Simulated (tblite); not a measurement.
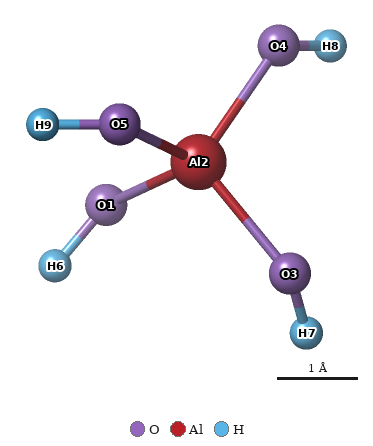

Fig. 1: The starting structure (ball-and-stick view, seen at an oblique angle; atoms are numbered from 1 in the order of the input). Sticks mark near contacts.

Run report: AlH$_{4}$O$_{4}$ (charge −1), geometry relaxation (part 1 of 2)

- system: AlH$_{4}$O$_{4}$, charge −1
- method: GFN2-xTB geometry optimisation, gas phase (tblite 0.8.0)

Input
```
{"job": {"kind": "relax", "xc": "GFN2-xTB", "basis": "xTB"}, "charge": -1, "multiplicity": 1}
O     -1.691233    -0.366174     0.200416
Al    -0.704182     1.026490     0.971660
O     -1.674338     2.607529     0.836235
O     -0.400973     0.649433     2.781736
O      0.927959     1.197147     0.080361
H     -1.995218    -0.412876    -0.753828
H     -2.629683     2.676286     0.703417
H     -1.077077     0.583656     3.469986
H      1.237306     0.639810    -0.651313
```

The first line tells a small driver script what to run in tblite; the rest is the geometry in Å.

Launch command:
```bash
OMP_NUM_THREADS=1 python <driver script> task.json out
```

Log
```
step      E/eV     max force
  0    -538.09591    2.195
  1    -538.23853    1.253
  2    -538.41321    2.296
  3    -538.59778    1.203
  4    -538.61482    0.429
  5    -538.62414    0.376
  6    -538.63585    0.608
  7    -538.64887    0.667
  8    -538.65791    0.406
  9    -538.66146    0.109
 10    -538.66240    0.144
 11    -538.66411    0.235
 12    -538.66630    0.237
 13    -538.66828    0.188
 14    -538.66933    0.114
 15    -538.66981    0.066
 16    -538.67012    0.055
 17    -538.67065    0.106
 18    -538.67176    0.182
 19    -538.67377    0.242
 20    -538.67622    0.214
 21    -538.67899    0.151
 22    -538.68131    0.186
 23    -538.68309    0.306
 24    -538.68597    0.367
 25    -538.69019    0.235
 26    -538.69697    0.508
 27    -538.69438    0.447
 28    -538.70026    0.120
 29    -538.70143    0.256
 30    -538.70314    0.289
 31    -538.70675    0.201
 32    -538.70998    0.219
 33    -538.71307    0.202
 34    -538.71312    0.588
 35    -538.71589    0.201
 36    -538.71728    0.115
 37    -538.71860    0.112
 38    -538.72735    0.261
 39    -538.72972    0.198
 40    -538.73248    0.191
 41    -538.73224    0.311
 42    -538.73347    0.086
 43    -538.73408    0.113
 44    -538.73589    0.266
 45    -538.73810    0.266
 46    -538.74072    0.122
 47    -538.74182    0.109
 48    -538.74225    0.056
 49    -538.74242    0.050
 50    -538.74254    0.063
 51    -538.74273    0.074
 52    -538.74307    0.108
 53    -538.74376    0.146
 54    -538.74441    0.171
 55    -538.74515    0.163
 56    -538.74624    0.165
 57    -538.74774    0.140
 58    -538.74944    0.213
 59    -538.74986    0.316
 60    -538.72711    1.440
 61    -538.75157    0.090
 62    -538.75184    0.036
 63    -538.75218    0.048
 64    -538.75262    0.162
 65    -538.75289    0.092
 66    -538.75346    0.084
 67    -538.75361    0.472
 68    -538.75489    0.055
 69    -538.75571    0.085
 70    -538.72299    1.818
 71    -538.75685    0.076
 72    -538.75769    0.080
 73    -538.73852    1.535
 74    -538.75962    0.055
 75    -538.76104    0.067
 76    -538.73825    1.580
 77    -538.76267    0.066
 78    -538.76386    0.094
 79    -538.74297    1.499
 80    -538.76535    0.101
 81    -538.76638    0.128
 82    -538.76034    1.015
 83    -538.76821    0.150
 84    -538.76920    0.184
 85    -538.76890    0.674
 86    -538.77148    0.218
 87    -538.77243    0.212
 88    -538.77460    0.557
 89    -538.77739    0.085
 90    -538.77908    0.056
 91    -538.77597    0.707
 92    -538.78157    0.111
 93    -538.78275    0.072
 94    -538.76318    1.204
 95    -538.78354    0.093
 96    -538.78407    0.058
 97    -538.78329    0.421
 98    -538.78520    0.046
 99    -538.78562    0.049
100    -538.78603    0.160
101    -538.78646    0.066
102    -538.78698    0.072
103    -538.78837    0.209
104    -538.78943    0.232
105    -538.79081    0.188
106    -538.79228    0.198
107    -538.77245    1.063
108    -538.79407    0.262
109    -538.79525    0.186
110    -538.78730    0.759
111    -538.79794    0.141
112    -538.79974    0.134
113    -538.78769    1.000
114    -538.80191    0.118
115    -538.80325    0.104
116    -538.79979    0.688
117    -538.80579    0.085
118    -538.80692    0.100
119    -538.80818    0.331
120    -538.80999    0.124
121    -538.81117    0.074
122    -538.81425    0.143
123    -538.81513    0.075
124    -538.81593    0.107
125    -538.81662    0.110
126    -538.81794    0.156
127    -538.81892    0.147
128    -538.82053    0.106
129    -538.82189    0.078
130    -538.82373    0.135
131    -538.82460    0.100
132    -538.82581    0.125
133    -538.82656    0.082
134    -538.82689    0.098
135    -538.82706    0.059
136    -538.82727    0.080
137    -538.82758    0.085
138    -538.82799    0.083
139    -538.82842    0.070
140    -538.82886    0.053
141    -538.82917    0.053
142    -538.82939    0.045
143    -538.82955    0.055
144    -538.82961    0.065
145    -538.82975    0.036
146    -538.82981    0.029
147    -538.82987    0.020
148    -538.82989    0.017
149    -538.82993    0.021
150    -538.82996    0.018
151    -538.83001    0.017
152    -538.83005    0.021
153    -538.83009    0.020
154    -538.83011    0.018
155    -538.83013    0.017
156    -538.83016    0.021
157    -538.83021    0.029
158    -538.83027    0.029
159    -538.83033    0.021
160    -538.83037    0.017
161    -538.83040    0.013
162    -538.83042    0.014
163    -538.83044    0.010
164    -538.83046    0.014
165    -538.83047    0.012
166    -538.83048    0.006
```

Trajectory as extended XYZ (Å, eV, eV/Å), 29 frames, from step=0 to step=166
```
9
Properties=species:S:1:pos:R:3:forces:R:3 step=0 energy=-538.09591
O    -1.6912   -0.3662    0.2004   -0.0250   0.7410  -1.3040
Al   -0.7042    1.0265    0.9717    0.0120  -0.1070   0.0320
O    -1.6743    2.6075    0.8362    0.0160  -0.9660  -0.0370
O    -0.4010    0.6494    2.7817   -0.6170   0.2100  -1.0520
O     0.9280    1.1971    0.0804   -1.0250  -0.4830   0.1620
H    -1.9952   -0.4129   -0.7538    0.7420   0.2580   2.0490
H    -2.6297    2.6763    0.7034    0.8800  -0.2240   0.1140
H    -1.0771    0.5837    3.4700    0.4870   0.0960  -0.7800
H     1.2373    0.6398   -0.6513   -0.4700   0.4750   0.8160
9
Properties=species:S:1:pos:R:3:forces:R:3 step=6 energy=-538.63585
O    -1.6512   -0.2908    0.2310   -0.3270  -0.2480  -0.4490
Al   -0.7308    1.0120    0.9553    0.0880  -0.0300   0.0610
O    -1.6228    2.5076    0.8329   -0.0680   0.1610  -0.0860
O    -0.4412    0.6631    2.6338    0.0650  -0.0800  -0.0870
O     0.7997    1.1784    0.1438    0.0040   0.0520   0.0000
H    -1.9550   -0.3850   -0.6735    0.2130   0.1130   0.5310
H    -2.5539    2.6433    0.7109    0.1290  -0.0630   0.0050
H    -1.0333    0.5963    3.3722    0.0340   0.0220  -0.1880
H     1.1811    0.6763   -0.5677   -0.1380   0.0720   0.2120
9
Properties=species:S:1:pos:R:3:forces:R:3 step=12 energy=-538.66630
O    -1.6875   -0.3158    0.2583    0.0600   0.0590   0.2220
Al   -0.7340    1.0036    0.9551   -0.1230   0.1030  -0.0520
O    -1.6052    2.5262    0.8014    0.0360  -0.1090  -0.0180
O    -0.4078    0.6281    2.6087    0.0500  -0.0390   0.0250
O     0.7850    1.2170    0.1612    0.0050   0.0550  -0.0210
H    -1.9372   -0.3633   -0.6514   -0.0360   0.0190  -0.1530
H    -2.5425    2.6261    0.7093    0.0020  -0.0170   0.0090
H    -1.0324    0.6010    3.3181   -0.0450  -0.0140   0.0110
H     1.1541    0.6785   -0.5219    0.0510  -0.0580  -0.0210
9
Properties=species:S:1:pos:R:3:forces:R:3 step=18 energy=-538.67176
O    -1.6979   -0.3075    0.2804    0.0250   0.0100   0.0440
Al   -0.7353    1.0161    0.9536    0.1190  -0.1350   0.0270
O    -1.6066    2.5141    0.7856   -0.0030   0.1070   0.0090
O    -0.3960    0.6131    2.6087   -0.0200   0.0470  -0.0180
O     0.7772    1.2405    0.1357   -0.0530  -0.0100  -0.0490
H    -1.9291   -0.3443   -0.6372   -0.0190   0.0070  -0.0440
H    -2.5436    2.6175    0.7145   -0.0730   0.0080   0.0070
H    -1.0444    0.5923    3.2989    0.0070  -0.0210  -0.0320
H     1.1682    0.6595   -0.5016    0.0190  -0.0130   0.0570
9
Properties=species:S:1:pos:R:3:forces:R:3 step=24 energy=-538.68597
O    -1.7012   -0.3039    0.3342   -0.0570  -0.0640  -0.2580
Al   -0.7128    1.0273    0.9373   -0.2250   0.2880   0.0280
O    -1.6193    2.5335    0.7819   -0.0110  -0.1240   0.0140
O    -0.3785    0.6367    2.5942    0.0950   0.0390   0.1120
O     0.7212    1.2772   -0.0018    0.0890  -0.2040  -0.0870
H    -1.9173   -0.2762   -0.5912   -0.0200  -0.0550   0.0970
H    -2.5675    2.5853    0.7484    0.1430  -0.0160   0.0140
H    -1.0807    0.5357    3.2235    0.0610  -0.0160  -0.0780
H     1.2486    0.5858   -0.3878   -0.0750   0.1520   0.1570
9
Properties=species:S:1:pos:R:3:forces:R:3 step=30 energy=-538.70314
O    -1.6975   -0.3083    0.3275   -0.0940   0.0240  -0.0280
Al   -0.7272    1.0458    0.9358   -0.0020   0.0300  -0.0650
O    -1.6183    2.5459    0.7899   -0.0440  -0.0610   0.0180
O    -0.3427    0.6766    2.5959   -0.0340   0.0000   0.0100
O     0.6741    1.2635   -0.0572    0.2140  -0.1790  -0.0760
H    -1.9321   -0.2680   -0.5914   -0.0030  -0.0380   0.0340
H    -2.5655    2.5727    0.7658    0.0170   0.0370  -0.0050
H    -1.0777    0.5041    3.1708    0.0860  -0.0150  -0.0260
H     1.2796    0.5690   -0.2985   -0.1410   0.2030   0.1370
9
Properties=species:S:1:pos:R:3:forces:R:3 step=36 energy=-538.71728
O    -1.7510   -0.2889    0.3408    0.0260   0.0260   0.0370
Al   -0.7303    1.0544    0.9047   -0.0540   0.0220   0.0010
O    -1.6296    2.5395    0.7965   -0.0120   0.0790  -0.0380
O    -0.2957    0.7179    2.5648    0.0040  -0.0900  -0.0710
O     0.6527    1.2509   -0.1262   -0.0380  -0.0090   0.0260
H    -1.9534   -0.2755   -0.5857   -0.0150  -0.0330   0.0000
H    -2.5747    2.5802    0.7819   -0.0580   0.0370  -0.0160
H    -1.0372    0.4505    3.0914    0.0410  -0.0160   0.0480
H     1.3120    0.5723   -0.1294    0.1070  -0.0170   0.0130
9
Properties=species:S:1:pos:R:3:forces:R:3 step=42 energy=-538.73347
O    -1.8133   -0.2503    0.3437    0.0090   0.0040   0.0130
Al   -0.7584    1.0744    0.8709   -0.0460  -0.0590  -0.0070
O    -1.6585    2.5675    0.7767    0.0600   0.0180  -0.0110
O    -0.2570    0.6880    2.4978   -0.0390  -0.0040   0.0260
O     0.6511    1.2116   -0.1352   -0.0290   0.0470  -0.0660
H    -1.9885   -0.3369   -0.5834   -0.0190  -0.0120  -0.0170
H    -2.6042    2.6313    0.7718    0.0440  -0.0160  -0.0170
H    -0.9485    0.4023    3.0786    0.0170  -0.0150   0.0530
H     1.3699    0.6134    0.0176    0.0020   0.0380   0.0260
9
Properties=species:S:1:pos:R:3:forces:R:3 step=48 energy=-538.74225
O    -1.8567   -0.2404    0.3218   -0.0050  -0.0090  -0.0140
Al   -0.7845    1.0608    0.8540   -0.0040   0.0030  -0.0160
O    -1.6305    2.5838    0.7613   -0.0010  -0.0020   0.0020
O    -0.2710    0.6689    2.4725   -0.0060  -0.0270   0.0300
O     0.6308    1.2118   -0.1454   -0.0090  -0.0370  -0.0240
H    -2.0285   -0.4005   -0.5970    0.0150   0.0320   0.0440
H    -2.5746    2.6589    0.7436   -0.0010   0.0020  -0.0100
H    -0.8758    0.3716    3.1378   -0.0020   0.0040  -0.0140
H     1.3834    0.6864    0.0899    0.0120   0.0350   0.0030
9
Properties=species:S:1:pos:R:3:forces:R:3 step=54 energy=-538.74441
O    -1.8603   -0.2464    0.3411   -0.0190  -0.0030  -0.0190
Al   -0.7811    1.0542    0.8598   -0.0060  -0.0210   0.0370
O    -1.6236    2.5796    0.7585   -0.0040  -0.0060   0.0150
O    -0.2662    0.6557    2.4809   -0.0540   0.0020   0.0300
O     0.6148    1.1961   -0.1660    0.1310  -0.1020   0.0400
H    -2.0206   -0.3692   -0.5850   -0.0080   0.0020   0.0060
H    -2.5676    2.6533    0.7349   -0.0010   0.0070  -0.0030
H    -0.8953    0.3671    3.1299    0.0560   0.0240  -0.0680
H     1.3925    0.7111    0.0846   -0.0940   0.0980  -0.0390
9
Properties=species:S:1:pos:R:3:forces:R:3 step=60 energy=-538.72711
O    -1.9763   -0.2413    0.3490    0.0380  -0.0110   0.0660
Al   -0.8153    0.9768    0.8685    0.0600   0.1350   0.0240
O    -1.5951    2.5477    0.8006   -0.2540   0.0430  -0.0500
O    -0.2559    0.6353    2.4831    0.0510  -0.0050  -0.0980
O     0.5677    1.0212   -0.1902    1.2590  -0.1060   0.3820
H    -2.0775   -0.3573   -0.5843   -0.0090  -0.0250  -0.0760
H    -2.5167    2.7284    0.6349    0.3270  -0.0990   0.0630
H    -0.8328    0.3124    3.1573   -0.0890  -0.0230   0.0840
H     1.4945    0.9781    0.1199   -1.3820   0.0900  -0.3940
9
Properties=species:S:1:pos:R:3:forces:R:3 step=66 energy=-538.75346
O    -1.9535   -0.2455    0.3540    0.0220   0.0040   0.0120
Al   -0.8048    0.9900    0.8709    0.0240   0.0460   0.0030
O    -1.5908    2.5517    0.7912    0.0450   0.0090   0.0200
O    -0.2544    0.6313    2.4855   -0.0090  -0.0210  -0.0060
O     0.5702    1.0563   -0.1899    0.0450  -0.0520  -0.0260
H    -2.0635   -0.3493   -0.5811   -0.0080  -0.0180  -0.0190
H    -2.5140    2.7042    0.6515   -0.0320  -0.0090   0.0020
H    -0.8577    0.3265    3.1485   -0.0090   0.0100   0.0010
H     1.4612    0.9361    0.1082   -0.0770   0.0310   0.0120
```

The GFN2-xTB geometry optimisation behind this (9 atoms in its input) took 0.76 s on one thread of Intel Xeon Platinum 8375C. The host was shared with other jobs, which can slow a run.
